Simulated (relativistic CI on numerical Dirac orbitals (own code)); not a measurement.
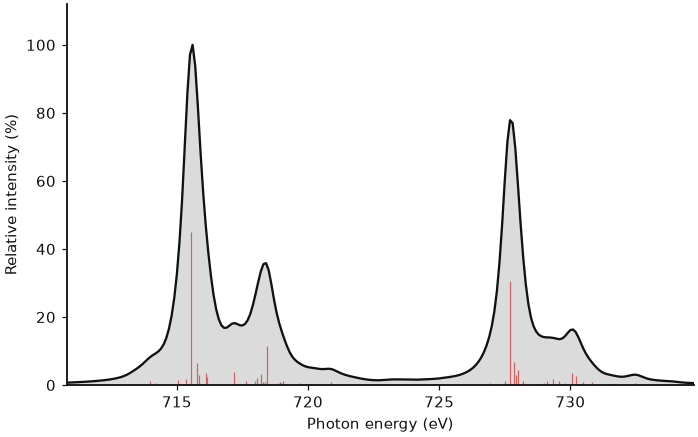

L₂,₃ X-ray absorption of Fe⁴⁺ (iron, Z = 26), [Ar] 3d⁴, in a field of Td symmetry with 10Dq = −21,800 cm⁻¹. Sticks are the strongest transitions, on a scale of their own. Multiplet model: relativistic Dirac–Coulomb–Breit theory, one configuration a step, Slater integrals scaled by 0.7, 300 K, Voigt broadening (Lorentzian 0.6 eV, Gaussian 0.3 eV full widths), computed with a radial Dirac CI code.

Describe the spectrum.

Answer. The main maxima lie at 715.6 eV (100), 717.2 eV (18), 718.4 eV (36), 727.7 eV (78) and 730.1 eV (16), heights in % of the largest; the centroid is at 721.2 eV. The lower edge holds 0.60 of the intensity (branching ratio, edges parted at 723 eV, split at the minimum of the curve and uncertain by about 0.02), and the core spin-orbit splitting of the orbitals is 12.9 eV. The ground state has S = 0.02.

Note: free-ion energies, so absolute edge positions are off by a few eV from solids.
